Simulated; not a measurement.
# 42SiO₂–31B₂O₃–14K₂O–14Al₂O₃ (mol %) glass: distribution of bond angles

A 42SiO₂–31B₂O₃–14K₂O–14Al₂O₃ (mol %) glass at 2.42 g/cm³. The cell comes from a melt at 3000 K, run with Guillot and Sator's pair potential (2007) with the boron terms of Wang and co-workers (2018) and cooled to 300 K at 200 K/ps, and the energy was minimised.

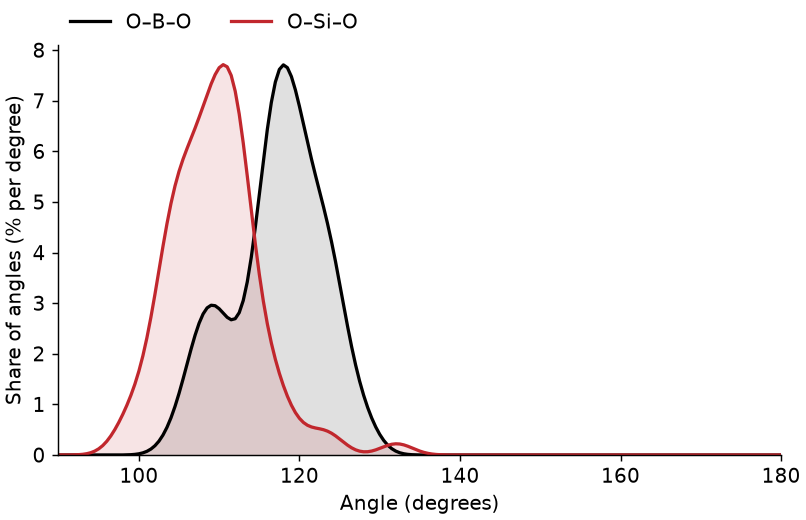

The O–B–O angles average 117.4° with a standard deviation of 5.5°; 19 of the 22 B atoms have three neighbours and 3 four, counted to 1.9 Å. The O–Si–O angles average 109.4° with a standard deviation of 5.5°; nearly all Si atoms have four neighbours. The curves are smoothed by 2°.

Unless a measurement is named, the values are calculated.

Run time: 52 s on 4 threads of Arm Neoverse V2, shared host (SCF and DOS, PBE, K10Al10Si15B22O83, 140 atoms, k-mesh 1×1×1, cutoff 420 eV).
